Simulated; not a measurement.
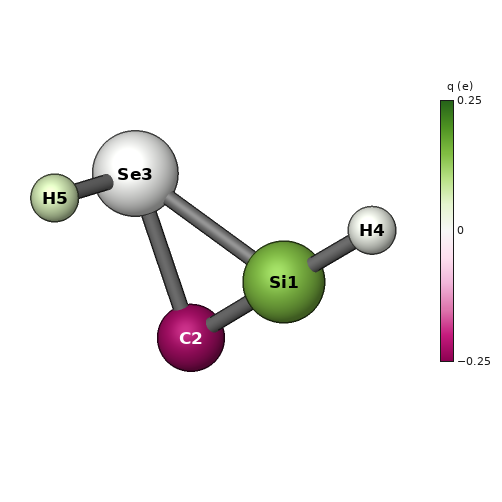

Atoms are coloured by their Mulliken charges. The geometry was computed by an optimisation with PBE-D4/def2-SVP. No frequency run is at hand to confirm it as a minimum. Properties computed with RKS PBE-D4/def2-SVP.

Give the Mulliken charges atom by atom.

```tsv
atom	value (e)
Si1	0.15
C2	−0.23
Se3	0.00
H4	0.01
H5	0.07
```

Mulliken values depend strongly on the basis set and can even reverse the polarity of a bond.

Run time: the run behind this (5 atoms in its input) took 25 s of wall time on 2 threads of AMD EPYC 7571. The host was shared, so the time is rough. The program was a development build.
